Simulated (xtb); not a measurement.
# SO3 (sulfur trioxide): levels of theory compared

Wanted: a comparison of 3 runs (GFN-FF, GFN1-xTB, GFN2-xTB) of SO3 (sulfur trioxide). 

The calculation is run with xtb 6.7.1.

6 further runs of the same task are left out: 6 set aside as unsound or not needed.

### 1 The system as given

SO3 has 4 atoms, charge 0, and is taken as a singlet. As SMILES, `O=S(=O)=O`. Geometry: relaxed at GFN2-xTB.

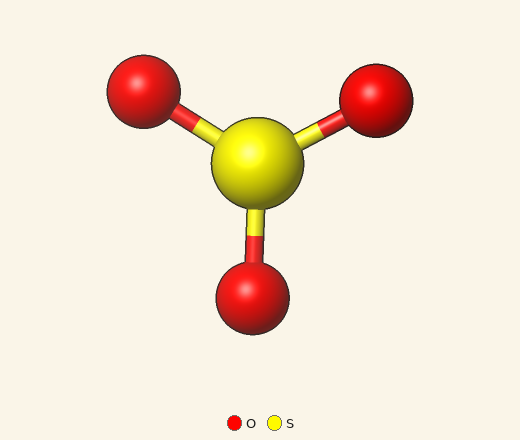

The structure, seen from a chosen angle (oxygen red, sulfur yellow).

### 2 Energy and forces at GFN-FF (run 1)

Input file start.xyz:

```xyz
4

O     -1.120230    -0.683760     0.536200
S      0.000050    -0.000150    -0.000380
O      1.307630    -0.327510     0.440320
O     -0.187450     1.011420    -0.976150
```

Command:

```console
xtb start.xyz --gff -c 0 --grad -P 1 | tee out.txt
```

Standard output:

```text
* xtb version 6.7.1
[...]
         ::                     SUMMARY                     ::
         :::::::::::::::::::::::::::::::::::::::::::::::::::::
         :: total energy              -0.454827102007 Eh    ::
         :: gradient norm              0.066257582113 Eh/a0 ::
         ::.................................................::
         :: bond energy               -0.407334548704 Eh    ::
         :: angle energy               0.100483102846 Eh    ::
         :: torsion energy             0.000000000964 Eh    ::
         :: repulsion energy           0.077220234295 Eh    ::
         :: electrostat energy        -0.223835874303 Eh    ::
         :: dispersion energy         -0.001360017104 Eh    ::
         :: HB energy                  0.000000000000 Eh    ::
         :: XB energy                  0.000000000000 Eh    ::
         :: bonded atm energy          0.000000000000 Eh    ::
         :: external energy            0.000000000000 Eh    ::
         :: add. restraining           0.000000000000 Eh    ::
         :: total charge               0.000000000000 e     ::
[...]
molecular dipole:
                 x           y           z       tot (Debye)
 q only:        0.001      -0.001      -0.001       0.004
           -------------------------------------------------
          | TOTAL ENERGY               -0.454827102007 Eh   |
          | GRADIENT NORM               0.066257582113 Eh/α |
           -------------------------------------------------
########################################################################
[WARNING] Runtime exception occurred
-1- gfnff_setup: Could not read topology file.
########################################################################
[...]
```

Standard error:

```text
normal termination of xtb
```

Run time: 0.027 s. Hardware: 1 thread of Intel Xeon Platinum 8259CL at 2.50GHz (Skylake/Cascade Lake), shared host.

### 3 Energy and forces at GFN1-xTB (run 2)

Input file .CHRG:

```
0
```

Input file .UHF:

```
0
```

Input file mol.xyz:

```xyz
4

O     -1.12023    -0.68376     0.53620
S      0.00005    -0.00015    -0.00038
O      1.30763    -0.32751     0.44032
O     -0.18745     1.01142    -0.97615
```

Command:

```console
xtb mol.xyz --json --grad --gfn 1 > run.log 2> xtb.err
```

Standard output:

```text
* xtb version 6.7.1
[...]
          :  # basis functions                  22          :
[...]
          :  # electrons                        24          :
[...]
          :  Hamiltonian                  GFN1-xTB          :
[...]
          :  net charge                          0          :
          :  unpaired electrons                  0          :
[...]
   *** convergence criteria satisfied after 11 iterations ***
[...]
         ::                     SUMMARY                     ::
         :::::::::::::::::::::::::::::::::::::::::::::::::::::
         :: total energy             -17.649416474451 Eh    ::
         :: gradient norm              0.046655717748 Eh/a0 ::
         :: HOMO-LUMO gap              5.824240305431 eV    ::
         ::.................................................::
         :: SCC energy               -17.745435586457 Eh    ::
         :: -> electrostatic           0.051339842885 Eh    ::
         :: repulsion energy           0.096917641581 Eh    ::
         :: dispersion energy         -0.000898529575 Eh    ::
         :: halogen bond corr.         0.000000000000 Eh    ::
         :: add. restraining           0.000000000000 Eh    ::
         :: total charge               0.000000000000 e     ::
         :::::::::::::::::::::::::::::::::::::::::::::::::::::
[...]
        12        2.0000           -0.6127512             -16.6738 (HOMO)
        13                         -0.3987143             -10.8496 (LUMO)
[...]
          | TOTAL ENERGY              -17.649416474451 Eh   |
          | GRADIENT NORM               0.046655717748 Eh/α |
          | HOMO-LUMO GAP               5.824240305431 eV   |
           -------------------------------------------------
[...]
```

Standard error:

```text
normal termination of xtb
```

Run time: 0.034 s. Hardware: 1 thread of Intel Xeon Platinum 8259CL at 2.50GHz (Skylake/Cascade Lake), shared host.

### 4 Energy and forces at GFN2-xTB (run 3)

Input file start.xyz:

```xyz
4

O     -1.12023000    -0.68376000     0.53620000
S      0.00005000    -0.00015000    -0.00038000
O      1.30763000    -0.32751000     0.44032000
O     -0.18745000     1.01142000    -0.97615000
```

Command:

```console
xtb start.xyz --json --gfn2 --grad > out.txt 2> xtb.err
```

Standard output:

```text
* xtb version 6.7.1
[...]
          :  # basis functions                  22          :
[...]
          :  # electrons                        24          :
[...]
          :  Hamiltonian                  GFN2-xTB          :
[...]
          :  net charge                          0          :
          :  unpaired electrons                  0          :
[...]
   *** convergence criteria satisfied after 11 iterations ***
[...]
         ::                     SUMMARY                     ::
         :::::::::::::::::::::::::::::::::::::::::::::::::::::
         :: total energy             -15.400455229587 Eh    ::
         :: gradient norm              0.000444780488 Eh/a0 ::
         :: HOMO-LUMO gap              4.453085254403 eV    ::
         ::.................................................::
         :: SCC energy               -15.479471354523 Eh    ::
         :: -> isotropic ES            0.046210123679 Eh    ::
         :: -> anisotropic ES          0.017493428388 Eh    ::
         :: -> anisotropic XC          0.002895189802 Eh    ::
         :: -> dispersion             -0.002209610563 Eh    ::
         :: repulsion energy           0.079016124936 Eh    ::
         :: add. restraining           0.000000000000 Eh    ::
         :: total charge              -0.000000000000 e     ::
         :::::::::::::::::::::::::::::::::::::::::::::::::::::
[...]
        12        2.0000           -0.4969456             -13.5226 (HOMO)
        13                         -0.3332977              -9.0695 (LUMO)
[...]
          | TOTAL ENERGY              -15.400455229587 Eh   |
          | GRADIENT NORM               0.000444780488 Eh/α |
          | HOMO-LUMO GAP               4.453085254403 eV   |
           -------------------------------------------------
[...]
```

Standard error:

```text
normal termination of xtb
```

Run time: 0.038 s. Hardware: 1 thread of Intel Xeon Platinum 8259CL at 2.50GHz (Skylake/Cascade Lake), shared host.

### 5 The series

```
run     level  energy (Eh)  dipole moment (D)  dispersion energy (kJ/mol)  largest force (eV/Å)  wall time
  1    GFN-FF    -0.454827               0.00                       -3.57                 1.972    0.027 s
  2  GFN1-xTB   -17.649416               0.00                       -2.36                 1.397    0.034 s
  3  GFN2-xTB   -15.400455               0.01                       -5.80                 0.016    0.038 s
```

### 6 What came out

```
                             quantity         value
                  run 3: total energy  -15.40046 Eh
                 run 3: dipole moment        0.01 D
                   run 3: HOMO energy     -13.52 eV
                   run 3: LUMO energy      -9.07 eV
                 run 3: HOMO–LUMO gap       4.45 eV
             run 3: dispersion energy  -5.80 kJ/mol
      run 3: largest force on an atom    0.016 eV/Å
run 3: mean polarisability (D4 model)    35.9 bohr³
```

Force-field and semi-empirical energies have zeros of their own, so their totals don't compare. All runs together took 0.099 s, the longest 0.038 s.
